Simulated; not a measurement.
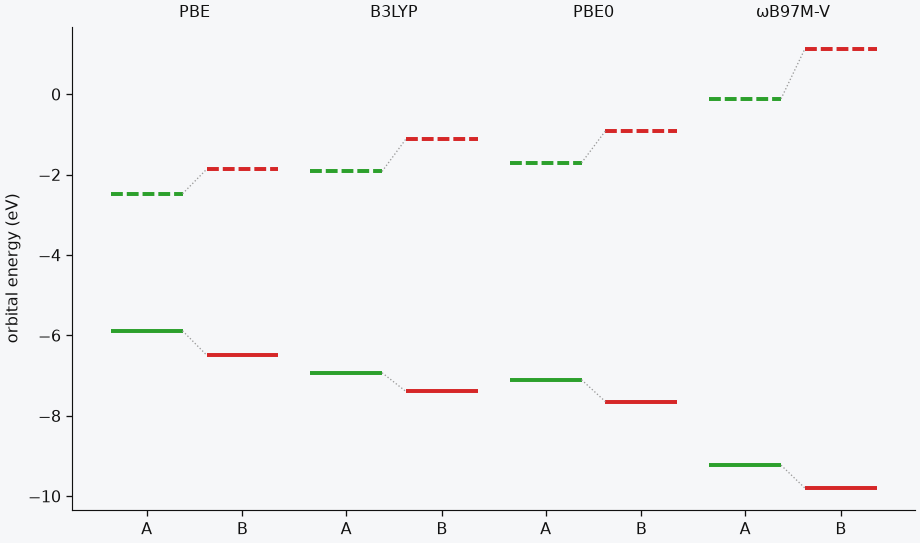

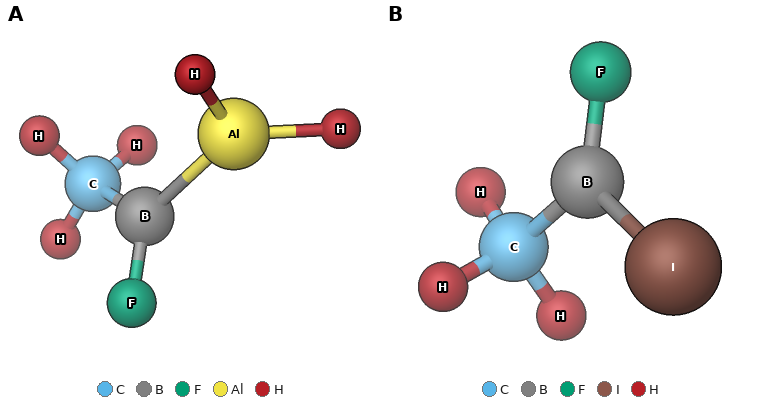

One change: A, CH₅AlBF (SMILES C[B](F)[AlH2]), becomes B, CH₃BFI (SMILES CB(F)I). AlH₂ on B is replaced by I. HOMO (solid) and LUMO (dashed) computed in def2-TZVPP at PBE0-D4/def2-TZVP geometries, both minima by their frequencies, gas phase. Empty levels above zero depend strongly on the basis.

### What does the change do to HOMO and LUMO?

PBE: the HOMO falls by 0.60 eV, the LUMO rises by 0.61 eV, and the separation goes from 3.41 to 4.62 eV. B3LYP: the HOMO falls by 0.47 eV, the LUMO rises by 0.81 eV, and the separation goes from 5.01 to 6.28 eV. PBE0: the HOMO falls by 0.55 eV, the LUMO rises by 0.80 eV, and the separation goes from 5.40 to 6.74 eV. ωB97M-V: the HOMO falls by 0.57 eV, the LUMO rises by 1.25 eV, and the separation goes from 9.12 to 10.94 eV.

### Do the functionals agree on the effect?

They agree on the direction for both levels; the HOMO shift lies between −0.60 and −0.47 eV and the LUMO shift between 0.61 and 1.25 eV, while the separations themselves differ by up to 6.3 eV between functionals.

Note: core potentials past krypton; spin-orbit coupling is left out, and with I it can shift these values.
